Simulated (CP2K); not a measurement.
**GeHSCl (SMILES [SH][Ge][Cl]) at GFN0-xTB**

Aim: the energy change on altering one bond length of GeHSCl at GFN0-xTB, from 2 runs. 

Program for the calculation: CP2K 2026.2.

1 further run of the same task is left out (set aside as unsound or not needed).

### 1 The structure to begin with

GeHSCl has 4 atoms, charge 0, and is taken as a singlet. As SMILES, `[SH][Ge][Cl]`. Geometry: a GFN2-xTB relaxation, a rough one for these elements and not checked as a minimum.

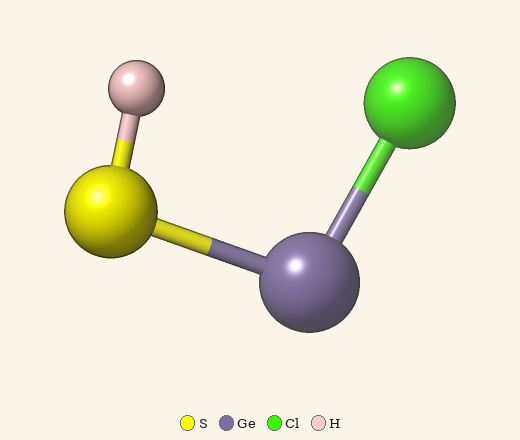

The structure, seen from a chosen angle (sulfur yellow, germanium purple, chlorine green, hydrogen pink).

### 2 Energy and forces at GFN0-xTB

molecule.xyz

```xyz
4

S     -0.418520     1.214780    -0.701250
Ge    -0.925050    -0.964600    -0.351520
Cl     0.681140    -1.519900     0.991090
H      0.662430     1.269720     0.061680
```

gas.inp

```
&GLOBAL
 PROJECT gas
 RUN_TYPE ENERGY_FORCE
 PRINT_LEVEL MEDIUM
&END GLOBAL

&FORCE_EVAL
 METHOD QS
 &DFT
  ! Quickstep
  &QS
   METHOD XTB
   EPS_DEFAULT 1.0E-10
   &XTB
    GFN_TYPE 0
    CHECK_ATOMIC_CHARGES F
   &END XTB
  &END QS
  ! isolated system
  &POISSON
   PERIODIC NONE
   POISSON_SOLVER ANALYTIC
  &END POISSON
  &SCF
   SCF_GUESS ATOMIC
   EPS_SCF 1.0E-06
   MAX_SCF 150
   ADDED_MOS 8
   &DIAGONALIZATION
    ALGORITHM STANDARD
   &END DIAGONALIZATION
   &MIXING
    METHOD DIRECT_P_MIXING
    ALPHA 0.4
   &END MIXING
   &SMEAR ON
    METHOD FERMI_DIRAC
    ELECTRONIC_TEMPERATURE [K] 300
   &END SMEAR
  &END SCF
  &PRINT
   &MOMENTS
    PERIODIC F
    REFERENCE COM
    MAX_MOMENT 1
   &END MOMENTS
   &MO ON
    ENERGIES T
    OCCUPATION_NUMBERS T
    NDIGITS 6
    &EACH
     QS_SCF 0
    &END EACH
    ADD_LAST NUMERIC
   &END MO
   &HIRSHFELD OFF
   &END HIRSHFELD
  &END PRINT
 &END DFT
 ! atoms, cell and kinds
 &SUBSYS
  ! box in angstrom
  &CELL
   ABC 9.6 10.8 9.7
   PERIODIC NONE
  &END CELL
  &TOPOLOGY
   COORD_FILE_NAME molecule.xyz
   COORD_FILE_FORMAT XYZ
   &CENTER_COORDINATES
   &END CENTER_COORDINATES
  &END TOPOLOGY
 &END SUBSYS
 &PRINT
  &FORCES ON
  &END FORCES
 &END PRINT
&END FORCE_EVAL
```

Command:

```sh
$ OMP_NUM_THREADS=1 cp2k.psmp gas.inp > gas.out
```

The program printed, shortened:

```text
CP2K| version string:                                       CP2K version 2026.2
[...]
 GLOBAL| Method name                                                        CP2K
[...]
 GLOBAL| Run type                                                   ENERGY_FORCE
[...]
                             - Atoms:                                          4
[...]
                             - Spherical basis functions:                     29
[...]
 Number of electrons:                                                         18
[...]
  Fermi energy:                                                -0.33054206123129
[...]
 TB_DIPOLE| Moment [Debye]         -1.02726900      -0.60220310      -0.54424944
 TB_DIPOLE| Derivative [a.u.]       0.00000000       0.00000000       0.00000000
[...]
 ENERGY| Total FORCE_EVAL ( QS ) energy [hartree]            -10.165371464177708
 FORCES| Atomic forces [hartree/bohr]
 FORCES|   Atom     x               y               z               |f|
 FORCES|      1 -2.90628004E-03 -1.10865900E-02  1.54172799E-03   1.15644224E-02
 FORCES|      2  1.43970995E-03  1.22193413E-02 -2.97286317E-03   1.26579217E-02
 FORCES|      3  1.56706389E-03 -7.85886840E-04  1.39043165E-03   2.23754498E-03
 FORCES|      4 -1.00493797E-04 -3.46864504E-04  4.07035350E-05   3.63415417E-04
 FORCES| Sum    -8.49743453E-18 -3.10623922E-17  1.23531285E-17
 FORCES| Total atomic force                                       3.44917148E-17
[...]
```

It took 0.26 s on 1 thread of Arm Neoverse V1, shared host.

### 3 The distorted shape

molecule.xyz

```xyz
4

S     -0.634749     1.203790    -0.853863
Ge    -1.141279    -0.975590    -0.504133
Cl     0.464911    -1.530890     0.838477
H      0.662430     1.269720     0.061680
```

job.inp

```
&GLOBAL
    PROJECT_NAME job
    RUN_TYPE ENERGY_FORCE
    PRINT_LEVEL MEDIUM
&END GLOBAL

&FORCE_EVAL
    METHOD QS
    &DFT
        &QS
            METHOD XTB
            EPS_DEFAULT 1.0E-10
            &XTB
                GFN_TYPE 0
                CHECK_ATOMIC_CHARGES F
            &END XTB
        &END QS
        &POISSON
            PERIODIC NONE
            POISSON_SOLVER ANALYTIC
        &END POISSON
        &SCF
            SCF_GUESS ATOMIC
            EPS_SCF 1.0E-06
            MAX_SCF 150
            ADDED_MOS 8
            &DIAGONALIZATION
                ALGORITHM STANDARD
            &END DIAGONALIZATION
            &MIXING
                METHOD DIRECT_P_MIXING
                ALPHA 0.4
            &END MIXING
            &SMEAR ON
                METHOD FERMI_DIRAC
                ELECTRONIC_TEMPERATURE [K] 300
            &END SMEAR
        &END SCF
        &PRINT
            &MOMENTS
                PERIODIC F
                REFERENCE COM
                MAX_MOMENT 1
            &END MOMENTS
            &MO ON
                ENERGIES T
                OCCUPATION_NUMBERS T
                NDIGITS 6
                &EACH
                    QS_SCF 0
                &END EACH
                ADD_LAST NUMERIC
            &END MO
            &HIRSHFELD OFF
            &END HIRSHFELD
        &END PRINT
    &END DFT
    &SUBSYS
        &CELL
            ABC 9.8 10.8 9.7
            PERIODIC NONE
        &END CELL
        &TOPOLOGY
            COORD_FILE_NAME molecule.xyz
            COORD_FILE_FORMAT XYZ
            &CENTER_COORDINATES
            &END CENTER_COORDINATES
        &END TOPOLOGY
    &END SUBSYS
    &PRINT
        &FORCES ON
        &END FORCES
    &END PRINT
&END FORCE_EVAL
```

Command:

```sh
$ OMP_NUM_THREADS=1 cp2k.psmp -i job.inp -o job.out
```

The program printed, shortened:

```text
CP2K| version string:                                       CP2K version 2026.2
[...]
 GLOBAL| Method name                                                        CP2K
[...]
 GLOBAL| Run type                                                   ENERGY_FORCE
[...]
                             - Atoms:                                          4
[...]
                             - Spherical basis functions:                     29
[...]
 Number of electrons:                                                         18
[...]
  Fermi energy:                                                -0.33051811276440
[...]
 TB_DIPOLE| Moment [Debye]         -1.33349867      -0.57324836      -0.77500828
 TB_DIPOLE| Derivative [a.u.]       0.00000000       0.00000000       0.00000000
[...]
 ENERGY| Total FORCE_EVAL ( QS ) energy [hartree]            -10.149682806863662
 FORCES| Atomic forces [hartree/bohr]
 FORCES|   Atom     x               y               z               |f|
 FORCES|      1  3.41452919E-02 -9.99109608E-03  2.79511506E-02   4.52436712E-02
 FORCES|      2  2.34545405E-03  1.30895254E-02 -2.60431732E-03   1.35506199E-02
 FORCES|      3  1.00440047E-03 -1.61528883E-03  1.25628968E-03   2.27952672E-03
 FORCES|      4 -3.74951464E-02 -1.48314050E-03 -2.66031230E-02   4.59979550E-02
 FORCES| Sum     3.46944695E-17  1.32272665E-17 -2.08166817E-17
 FORCES| Total atomic force                                       4.25676054E-17
[...]
```

Wall time 0.26 s (1 thread of Arm Neoverse V1, shared host).

### 4 Outcome

Level: GFN0-xTB.

| quantity | value |
| --- | --- |
| first shape: total energy | -10.16537 Eh |
| first shape: dipole moment (from atomic charges alone) | 1.31 D |
| first shape: HOMO energy | -11.14 eV |
| first shape: LUMO energy | -8.10 eV |
| first shape: HOMO–LUMO gap | 3.04 eV |
| first shape: dispersion energy | -2.66 kJ/mol |
| first shape: largest force on an atom | 0.651 eV/Å |
| distorted shape: total energy | -10.14968 Eh |
| distorted shape: dipole moment (from atomic charges alone) | 1.65 D |
| distorted shape: HOMO energy | -11.14 eV |
| distorted shape: LUMO energy | -8.10 eV |
| distorted shape: HOMO–LUMO gap | 3.04 eV |
| distorted shape: dispersion energy | -2.68 kJ/mol |
| distorted shape: largest force on an atom | 2.365 eV/Å |
| energy change with the S1–H4 bond stretched from 1.324 to 1.589 Å | 0.427 eV |

In words: With the S1–H4 bond stretched from 1.324 to 1.589 Å the energy rises by 0.43 eV (41.2 kJ/mol). The first shape isn't relaxed at this level, so the change isn't measured from a minimum. The largest force (first shape) is 0.65 eV/Å: the shape isn't a stationary point for this species at this level. The dipole (first shape) comes from point charges on the atoms alone, without atomic dipoles, so it is partial. The dipole (distorted shape) comes from point charges on the atoms alone, without atomic dipoles, so it is partial.
